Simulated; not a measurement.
SiPH7: molecular dynamics (part 1 of 3)

SiPH7, computed with RHF/def2-SVP.

It belongs to a series of runs on one base structure; here: dynamics from the highest image of the converged band. Figures and captions count atoms from 1; the log counts them from 0 in places.

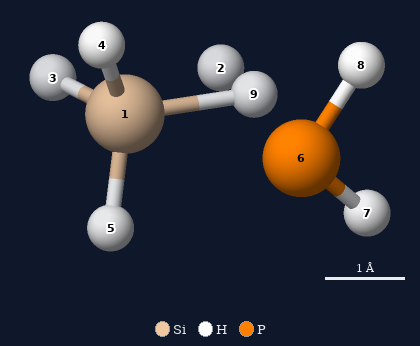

Fig. 1: The structure as given in the input (ball-and-stick view, seen at a tilt; atoms are numbered from 1 in the order of the input).

Input:
```yaml
crystal:
  periodic: [false, false, false]
  atoms:
    - { symbol: Si, position_ang: [-0.118501, 0.102612, -0.099165] }
    - { symbol: H, position_ang: [0.051125, -0.504997, 1.516098] }
    - { symbol: H, position_ang: [1.379467, 0.066552, -0.081368] }
    - { symbol: H, position_ang: [-0.447929, 1.532662, -0.182285] }
    - { symbol: H, position_ang: [-0.489621, -0.886166, -1.122282] }
    - { symbol: P, position_ang: [-2.708791, -0.163728, 0.663911] }
    - { symbol: H, position_ang: [-2.833022, -1.487199, 1.157211] }
    - { symbol: H, position_ang: [-2.814732, 0.466229, 1.929844] }
    - { symbol: H, position_ang: [-0.842395, -0.438066, 1.351336] }
basis:
  gaussian: { orbitals: def2-SVP }
hamiltonian:
  xc: hf
md:
  timestep: 0.5
  n_steps: 200
  ensemble: nve
  temperature: 300.0
  initial_velocities: maxwell_boltzmann
  seed: 7857
```

Run on 1 thread of Arm Neoverse V2, 24 GiB of memory available, shared host.

Command:
```bash
dft run input.yaml --threads 1 --pin off --max-ram 2048MiB --backend cpu --events-out ev --progress --plain --runs-dir out
```

Log:
```
Engine: dft, aarch64-unknown-linux-gnu
Functional definition: HF
  exchange = exact_x
  correlation = 0
733 factors; integrals over basis functions are off by at most 5.7e-4 eV
mean field evaluation 1: about -17233.4546 eV, gradient 1.7e1 eV
mean field evaluation 2: about -17233.4550 eV, gradient 1.7e1 eV
mean field evaluation 4: about -17234.8791 eV, gradient 1.8e0 eV
mean field evaluation 8: about -17234.8999 eV, gradient 1.9e-3 eV
mean field -17234.89992278 eV, -633.3708899274 hartree, gradient 1.0e-5 eV, S^2 0.000000; 0 other end points of the search recorded, 0 dependent functions left out
the calculation of the forces begins
reference -17234.89992278 eV, -633.3708899274 hartree; 18, 18 occupied and 53, 53 virtual orbitals, 733 factors
md step     0: t =     0.00 fs  T =   300.0 K  F+E_penalty+E_count = -17234.89992278 eV  E_kin = 0.271446 eV  conserved = -17234.62847678 eV  (27 SCF iters)
these checks for a lower state are left out or cut short: starts, cluster_reference, orbital_swaps, neighbouring_geometries, increment
733 factors; integrals over basis functions are off by at most 5.6e-4 eV
mean field -17234.89503571 eV, -633.3707103309 hartree, gradient 2.0e-5 eV, S^2 0.000000; 0 other end points of the search recorded, 0 dependent functions left out
the calculation of the forces begins
reference -17234.89503571 eV, -633.3707103309 hartree; 18, 18 occupied and 53, 53 virtual orbitals, 733 factors
md step     1: t =     0.50 fs  T =   294.7 K  F+E_penalty+E_count = -17234.89503571 eV  E_kin = 0.266625 eV  conserved = -17234.62841095 eV  (21 SCF iters)
[... from here on the SCF iterations and repeated set-up lines of each step are left out, up to the last step ...]
md step     2: t =     1.00 fs  T =   279.2 K  F+E_penalty+E_count = -17234.88091763 eV  E_kin = 0.252660 eV  conserved = -17234.62825723 eV  (22 SCF iters)
md step     3: t =     1.50 fs  T =   256.3 K  F+E_penalty+E_count = -17234.85994611 eV  E_kin = 0.231901 eV  conserved = -17234.62804463 eV  (22 SCF iters)
md step     4: t =     2.00 fs  T =   229.5 K  F+E_penalty+E_count = -17234.83544491 eV  E_kin = 0.207634 eV  conserved = -17234.62781077 eV  (23 SCF iters)
md step     5: t =     2.50 fs  T =   202.8 K  F+E_penalty+E_count = -17234.81108502 eV  E_kin = 0.183488 eV  conserved = -17234.62759682 eV  (22 SCF iters)
md step     6: t =     3.00 fs  T =   179.9 K  F+E_penalty+E_count = -17234.79023377 eV  E_kin = 0.162795 eV  conserved = -17234.62743835 eV  (23 SCF iters)
md step     7: t =     3.50 fs  T =   163.6 K  F+E_penalty+E_count = -17234.77539068 eV  E_kin = 0.148033 eV  conserved = -17234.62735732 eV  (22 SCF iters)
md step     8: t =     4.00 fs  T =   155.3 K  F+E_penalty+E_count = -17234.76784333 eV  E_kin = 0.140487 eV  conserved = -17234.62735596 eV  (22 SCF iters)
md step     9: t =     4.50 fs  T =   155.0 K  F+E_penalty+E_count = -17234.76762606 eV  E_kin = 0.140208 eV  conserved = -17234.62741775 eV  (22 SCF iters)
md step    10: t =     5.00 fs  T =   161.6 K  F+E_penalty+E_count = -17234.77377039 eV  E_kin = 0.146256 eV  conserved = -17234.62751392 eV  (22 SCF iters)
md step    11: t =     5.50 fs  T =   173.7 K  F+E_penalty+E_count = -17234.78475353 eV  E_kin = 0.157142 eV  conserved = -17234.62761160 eV  (22 SCF iters)
md step    12: t =     6.00 fs  T =   189.4 K  F+E_penalty+E_count = -17234.79901981 eV  E_kin = 0.171340 eV  conserved = -17234.62768020 eV  (22 SCF iters)
md step    13: t =     6.50 fs  T =   207.5 K  F+E_penalty+E_count = -17234.81547226 eV  E_kin = 0.187777 eV  conserved = -17234.62769486 eV  (22 SCF iters)
md step    14: t =     7.00 fs  T =   227.9 K  F+E_penalty+E_count = -17234.83388119 eV  E_kin = 0.206245 eV  conserved = -17234.62763629 eV  (22 SCF iters)
md step    15: t =     7.50 fs  T =   251.7 K  F+E_penalty+E_count = -17234.85520386 eV  E_kin = 0.227714 eV  conserved = -17234.62749004 eV  (22 SCF iters)
md step    16: t =     8.00 fs  T =   281.4 K  F+E_penalty+E_count = -17234.88182529 eV  E_kin = 0.254580 eV  conserved = -17234.62724572 eV  (22 SCF iters)
md step    17: t =     8.50 fs  T =   321.4 K  F+E_penalty+E_count = -17234.91772789 eV  E_kin = 0.290828 eV  conserved = -17234.62689979 eV  (21 SCF iters)
md step    18: t =     9.00 fs  T =   378.1 K  F+E_penalty+E_count = -17234.96856814 eV  E_kin = 0.342111 eV  conserved = -17234.62645692 eV  (21 SCF iters)
md step    19: t =     9.50 fs  T =   459.4 K  F+E_penalty+E_count = -17235.04162170 eV  E_kin = 0.415683 eV  conserved = -17234.62593902 eV  (22 SCF iters)
md step    20: t =    10.00 fs  T =   574.8 K  F+E_penalty+E_count = -17235.14548635 eV  E_kin = 0.520085 eV  conserved = -17234.62540168 eV  (22 SCF iters)
md step    21: t =    10.50 fs  T =   734.2 K  F+E_penalty+E_count = -17235.28930445 eV  E_kin = 0.664336 eV  conserved = -17234.62496878 eV  (21 SCF iters)
md step    22: t =    11.00 fs  T =   946.2 K  F+E_penalty+E_count = -17235.48101027 eV  E_kin = 0.856121 eV  conserved = -17234.62488914 eV  (21 SCF iters)
md step    23: t =    11.50 fs  T =  1213.7 K  F+E_penalty+E_count = -17235.72379869 eV  E_kin = 1.098199 eV  conserved = -17234.62560000 eV  (20 SCF iters)
md step    24: t =    12.00 fs  T =  1527.6 K  F+E_penalty+E_count = -17236.00995665 eV  E_kin = 1.382218 eV  conserved = -17234.62773857 eV  (27 SCF iters)
md step    25: t =    12.50 fs  T =  1856.8 K  F+E_penalty+E_count = -17236.31204447 eV  E_kin = 1.680052 eV  conserved = -17234.63199282 eV  (20 SCF iters)
md step    26: t =    13.00 fs  T =  2138.9 K  F+E_penalty+E_count = -17236.57397222 eV  E_kin = 1.935341 eV  conserved = -17234.63863093 eV  (20 SCF iters)
md step    27: t =    13.50 fs  T =  2280.3 K  F+E_penalty+E_count = -17236.70972135 eV  E_kin = 2.063285 eV  conserved = -17234.64643632 eV  (20 SCF iters)
md step    28: t =    14.00 fs  T =  2183.1 K  F+E_penalty+E_count = -17236.62626437 eV  E_kin = 1.975280 eV  conserved = -17234.65098414 eV  (20 SCF iters)
md step    29: t =    14.50 fs  T =  1821.6 K  F+E_penalty+E_count = -17236.29295267 eV  E_kin = 1.648227 eV  conserved = -17234.64472560 eV  (20 SCF iters)
md step    30: t =    15.00 fs  T =  1346.8 K  F+E_penalty+E_count = -17235.84404787 eV  E_kin = 1.218605 eV  conserved = -17234.62544290 eV  (19 SCF iters)
md step    31: t =    15.50 fs  T =  1079.2 K  F+E_penalty+E_count = -17235.58551450 eV  E_kin = 0.976495 eV  conserved = -17234.60901988 eV  (20 SCF iters)
md step    32: t =    16.00 fs  T =  1262.5 K  F+E_penalty+E_count = -17235.75758270 eV  E_kin = 1.142311 eV  conserved = -17234.61527137 eV  (19 SCF iters)
md step    33: t =    16.50 fs  T =  1806.9 K  F+E_penalty+E_count = -17236.27073824 eV  E_kin = 1.634887 eV  conserved = -17234.63585086 eV  (19 SCF iters)
md step    34: t =    17.00 fs  T =  2393.4 K  F+E_penalty+E_count = -17236.81450853 eV  E_kin = 2.165561 eV  conserved = -17234.64894704 eV  (19 SCF iters)
md step    35: t =    17.50 fs  T =  2775.9 K  F+E_penalty+E_count = -17237.16080347 eV  E_kin = 2.511671 eV  conserved = -17234.64913251 eV  (19 SCF iters)
md step    36: t =    18.00 fs  T =  2899.5 K  F+E_penalty+E_count = -17237.26660099 eV  E_kin = 2.623557 eV  conserved = -17234.64304350 eV  (19 SCF iters)
md step    37: t =    18.50 fs  T =  2827.8 K  F+E_penalty+E_count = -17237.19525367 eV  E_kin = 2.558660 eV  conserved = -17234.63659352 eV  (19 SCF iters)
md step    38: t =    19.00 fs  T =  2649.7 K  F+E_penalty+E_count = -17237.02939053 eV  E_kin = 2.397459 eV  conserved = -17234.63193181 eV  (19 SCF iters)
md step    39: t =    19.50 fs  T =  2435.9 K  F+E_penalty+E_count = -17236.83317519 eV  E_kin = 2.204064 eV  conserved = -17234.62911098 eV  (19 SCF iters)
md step    40: t =    20.00 fs  T =  2231.9 K  F+E_penalty+E_count = -17236.64705721 eV  E_kin = 2.019475 eV  conserved = -17234.62758245 eV  (19 SCF iters)
md step    41: t =    20.50 fs  T =  2063.2 K  F+E_penalty+E_count = -17236.49365245 eV  E_kin = 1.866846 eV  conserved = -17234.62680675 eV  (20 SCF iters)
md step    42: t =    21.00 fs  T =  1943.3 K  F+E_penalty+E_count = -17236.38475861 eV  E_kin = 1.758350 eV  conserved = -17234.62640897 eV  (20 SCF iters)
md step    43: t =    21.50 fs  T =  1879.2 K  F+E_penalty+E_count = -17236.32650845 eV  E_kin = 1.700325 eV  conserved = -17234.62618372 eV  (20 SCF iters)
md step    44: t =    22.00 fs  T =  1874.7 K  F+E_penalty+E_count = -17236.32228598 eV  E_kin = 1.696230 eV  conserved = -17234.62605619 eV  (20 SCF iters)
md step    45: t =    22.50 fs  T =  1931.6 K  F+E_penalty+E_count = -17236.37382094 eV  E_kin = 1.747783 eV  conserved = -17234.62603798 eV  (20 SCF iters)
md step    46: t =    23.00 fs  T =  2050.0 K  F+E_penalty+E_count = -17236.48103833 eV  E_kin = 1.854850 eV  conserved = -17234.62618793 eV  (20 SCF iters)
md step    47: t =    23.50 fs  T =  2226.6 K  F+E_penalty+E_count = -17236.64121152 eV  E_kin = 2.014627 eV  conserved = -17234.62658424 eV  (20 SCF iters)
md step    48: t =    24.00 fs  T =  2454.1 K  F+E_penalty+E_count = -17236.84783898 eV  E_kin = 2.220536 eV  conserved = -17234.62730308 eV  (20 SCF iters)
md step    49: t =    24.50 fs  T =  2720.0 K  F+E_penalty+E_count = -17237.08951398 eV  E_kin = 2.461093 eV  conserved = -17234.62842116 eV  (20 SCF iters)
md step    50: t =    25.00 fs  T =  3004.8 K  F+E_penalty+E_count = -17237.34885049 eV  E_kin = 2.718836 eV  conserved = -17234.63001469 eV  (19 SCF iters)
md step    51: t =    25.50 fs  T =  3281.8 K  F+E_penalty+E_count = -17237.60154442 eV  E_kin = 2.969408 eV  conserved = -17234.63213686 eV  (19 SCF iters)
md step    52: t =    26.00 fs  T =  3516.0 K  F+E_penalty+E_count = -17237.81605582 eV  E_kin = 3.181347 eV  conserved = -17234.63470920 eV  (22 SCF iters)
md step    53: t =    26.50 fs  T =  3667.4 K  F+E_penalty+E_count = -17237.95560099 eV  E_kin = 3.318325 eV  conserved = -17234.63727592 eV  (19 SCF iters)
md step    54: t =    27.00 fs  T =  3699.4 K  F+E_penalty+E_count = -17237.98594644 eV  E_kin = 3.347255 eV  conserved = -17234.63869154 eV  (19 SCF iters)
md step    55: t =    27.50 fs  T =  3598.1 K  F+E_penalty+E_count = -17237.89283447 eV  E_kin = 3.255630 eV  conserved = -17234.63720480 eV  (19 SCF iters)
md step    56: t =    28.00 fs  T =  3397.8 K  F+E_penalty+E_count = -17237.70620107 eV  E_kin = 3.074387 eV  conserved = -17234.63181385 eV  (19 SCF iters)
md step    57: t =    28.50 fs  T =  3189.9 K  F+E_penalty+E_count = -17237.51087209 eV  E_kin = 2.886251 eV  conserved = -17234.62462126 eV  (19 SCF iters)
md step    58: t =    29.00 fs  T =  3086.3 K  F+E_penalty+E_count = -17237.41326045 eV  E_kin = 2.792536 eV  conserved = -17234.62072487 eV  (20 SCF iters)
md step    59: t =    29.50 fs  T =  3146.4 K  F+E_penalty+E_count = -17237.47011803 eV  E_kin = 2.846964 eV  conserved = -17234.62315358 eV  (19 SCF iters)
md step    60: t =    30.00 fs  T =  3335.6 K  F+E_penalty+E_count = -17237.64730795 eV  E_kin = 3.018150 eV  conserved = -17234.62915817 eV  (19 SCF iters)
md step    61: t =    30.50 fs  T =  3561.1 K  F+E_penalty+E_count = -17237.85606530 eV  E_kin = 3.222149 eV  conserved = -17234.63391599 eV  (19 SCF iters)
md step    62: t =    31.00 fs  T =  3740.8 K  F+E_penalty+E_count = -17238.02020425 eV  E_kin = 3.384755 eV  conserved = -17234.63544927 eV  (19 SCF iters)
md step    63: t =    31.50 fs  T =  3838.7 K  F+E_penalty+E_count = -17238.10796601 eV  E_kin = 3.473293 eV  conserved = -17234.63467277 eV  (19 SCF iters)
md step    64: t =    32.00 fs  T =  3856.8 K  F+E_penalty+E_count = -17238.12285909 eV  E_kin = 3.489745 eV  conserved = -17234.63311385 eV  (19 SCF iters)
md step    65: t =    32.50 fs  T =  3814.2 K  F+E_penalty+E_count = -17238.08281738 eV  E_kin = 3.451153 eV  conserved = -17234.63166470 eV  (19 SCF iters)
md step    66: t =    33.00 fs  T =  3731.2 K  F+E_penalty+E_count = -17238.00660749 eV  E_kin = 3.376048 eV  conserved = -17234.63055993 eV  (20 SCF iters)
md step    67: t =    33.50 fs  T =  3624.7 K  F+E_penalty+E_count = -17237.90940243 eV  E_kin = 3.279673 eV  conserved = -17234.62972985 eV  (20 SCF iters)
md step    68: t =    34.00 fs  T =  3507.9 K  F+E_penalty+E_count = -17237.80311354 eV  E_kin = 3.174062 eV  conserved = -17234.62905134 eV  (20 SCF iters)
md step    69: t =    34.50 fs  T =  3392.2 K  F+E_penalty+E_count = -17237.69781604 eV  E_kin = 3.069369 eV  conserved = -17234.62844732 eV  (20 SCF iters)
md step    70: t =    35.00 fs  T =  3287.7 K  F+E_penalty+E_count = -17237.60268842 eV  E_kin = 2.974792 eV  conserved = -17234.62789678 eV  (20 SCF iters)
md step    71: t =    35.50 fs  T =  3203.7 K  F+E_penalty+E_count = -17237.52622468 eV  E_kin = 2.898814 eV  conserved = -17234.62741083 eV  (20 SCF iters)
md step    72: t =    36.00 fs  T =  3148.6 K  F+E_penalty+E_count = -17237.47597457 eV  E_kin = 2.848957 eV  conserved = -17234.62701713 eV  (20 SCF iters)
md step    73: t =    36.50 fs  T =  3129.2 K  F+E_penalty+E_count = -17237.45806928 eV  E_kin = 2.831324 eV  conserved = -17234.62674509 eV  (20 SCF iters)
md step    74: t =    37.00 fs  T =  3149.9 K  F+E_penalty+E_count = -17237.47671612 eV  E_kin = 2.850091 eV  conserved = -17234.62662509 eV  (19 SCF iters)
md step    75: t =    37.50 fs  T =  3212.8 K  F+E_penalty+E_count = -17237.53371242 eV  E_kin = 2.907025 eV  conserved = -17234.62668762 eV  (22 SCF iters)
md step    76: t =    38.00 fs  T =  3316.7 K  F+E_penalty+E_count = -17237.62796696 eV  E_kin = 3.000994 eV  conserved = -17234.62697313 eV  (20 SCF iters)
md step    77: t =    38.50 fs  T =  3456.3 K  F+E_penalty+E_count = -17237.75491588 eV  E_kin = 3.127374 eV  conserved = -17234.62754199 eV  (20 SCF iters)
md step    78: t =    39.00 fs  T =  3621.9 K  F+E_penalty+E_count = -17237.90568118 eV  E_kin = 3.277189 eV  conserved = -17234.62849179 eV  (19 SCF iters)
md step    79: t =    39.50 fs  T =  3797.3 K  F+E_penalty+E_count = -17238.06581007 eV  E_kin = 3.435857 eV  conserved = -17234.62995325 eV  (19 SCF iters)
md step    80: t =    40.00 fs  T =  3958.4 K  F+E_penalty+E_count = -17238.21370028 eV  E_kin = 3.581653 eV  conserved = -17234.63204772 eV  (19 SCF iters)
md step    81: t =    40.50 fs  T =  4072.4 K  F+E_penalty+E_count = -17238.31952327 eV  E_kin = 3.684792 eV  conserved = -17234.63473097 eV  (19 SCF iters)
md step    82: t =    41.00 fs  T =  4099.9 K  F+E_penalty+E_count = -17238.34712964 eV  E_kin = 3.709685 eV  conserved = -17234.63744502 eV  (19 SCF iters)
md step    83: t =    41.50 fs  T =  4006.6 K  F+E_penalty+E_count = -17238.26390409 eV  E_kin = 3.625222 eV  conserved = -17234.63868177 eV  (19 SCF iters)
md step    84: t =    42.00 fs  T =  3788.1 K  F+E_penalty+E_count = -17238.06374497 eV  E_kin = 3.427558 eV  conserved = -17234.63618719 eV  (19 SCF iters)
md step    85: t =    42.50 fs  T =  3501.8 K  F+E_penalty+E_count = -17237.79760678 eV  E_kin = 3.168535 eV  conserved = -17234.62907161 eV  (19 SCF iters)
md step    86: t =    43.00 fs  T =  3270.3 K  F+E_penalty+E_count = -17237.58003054 eV  E_kin = 2.959016 eV  conserved = -17234.62101430 eV  (19 SCF iters)
md step    87: t =    43.50 fs  T =  3219.2 K  F+E_penalty+E_count = -17237.53161804 eV  E_kin = 2.912752 eV  conserved = -17234.61886609 eV  (19 SCF iters)
md step    88: t =    44.00 fs  T =  3380.8 K  F+E_penalty+E_count = -17237.68372168 eV  E_kin = 3.059008 eV  conserved = -17234.62471336 eV  (19 SCF iters)
md step    89: t =    44.50 fs  T =  3666.6 K  F+E_penalty+E_count = -17237.95057932 eV  E_kin = 3.317603 eV  conserved = -17234.63297652 eV  (19 SCF iters)
md step    90: t =    45.00 fs  T =  3942.8 K  F+E_penalty+E_count = -17238.20526807 eV  E_kin = 3.567550 eV  conserved = -17234.63771846 eV  (19 SCF iters)
md step    91: t =    45.50 fs  T =  4119.7 K  F+E_penalty+E_count = -17238.36553724 eV  E_kin = 3.727591 eV  conserved = -17234.63794659 eV  (19 SCF iters)
```

The run behind this (9 atoms in its input) took 1.8 min (wall time) on one thread of Arm Neoverse V2. The machine was shared, and the program was a development build.
